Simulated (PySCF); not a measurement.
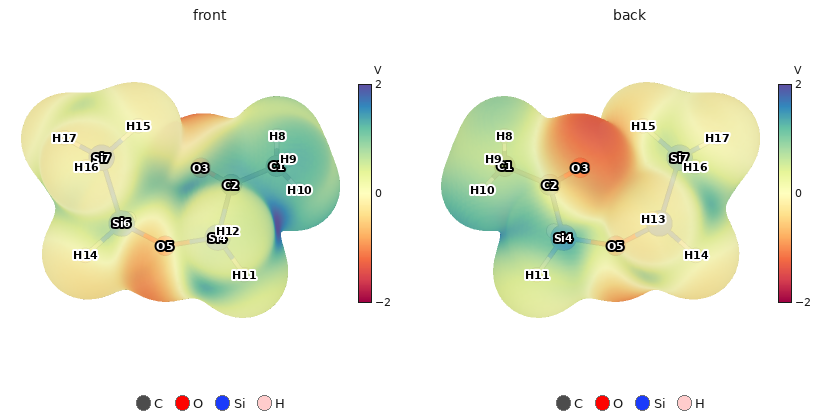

*C2H10O2Si3. The electrostatic potential painted on the density surface at 0.002 e/bohr³, seen from the front and from behind; red is negative and blue positive.*

Geometry: PBE0-D3(BJ)/def2-SVP.

These are results of PBE0/pcSseg-1, SCF density, gas phase, non-relativistic in PySCF, not measurements.

```xyz
17

C    -2.8123   -0.4564    0.7700
C    -1.4508   -0.3122    0.1545
O    -0.6102   -1.1860    0.2357
Si   -0.9162    1.2770   -0.8137
O     0.6256    0.9882   -1.3079
Si    1.8400   -0.1656   -1.2092
Si    2.6550   -0.3603    0.9827
H    -2.8974   -1.4217    1.2885
H    -2.9937    0.3698    1.4772
H    -3.5860   -0.3797   -0.0119
H    -1.8263    1.5006   -1.9755
H    -0.9820    2.4613    0.0937
H     1.4049   -1.4727   -1.7823
H     2.9503    0.3544   -2.0672
H     1.5792   -0.6493    1.9772
H     3.3269    0.9195    1.3762
H     3.6764   -1.4541    1.0403
```

Q: Describe the electrostatic potential map.

A: The most negative region (about −1.3 V, or −30 kcal/mol for a unit charge) lies over O3, the most positive (about +1.8 V, or +42 kcal/mol for a unit charge) over Si4. O3 is a likely acceptor of a hydrogen bond.

Q: What dipole moment does the calculation give?

A: Its dipole moment is 3.00 D.

A run of the PBE0/pcSseg-1 NMR shielding calculation behind this (17 atoms in its input) took 33 s of wall time on one thread of Arm Neoverse V2, with a peak memory of 0.97 GiB. The host was shared, so the time is rough.
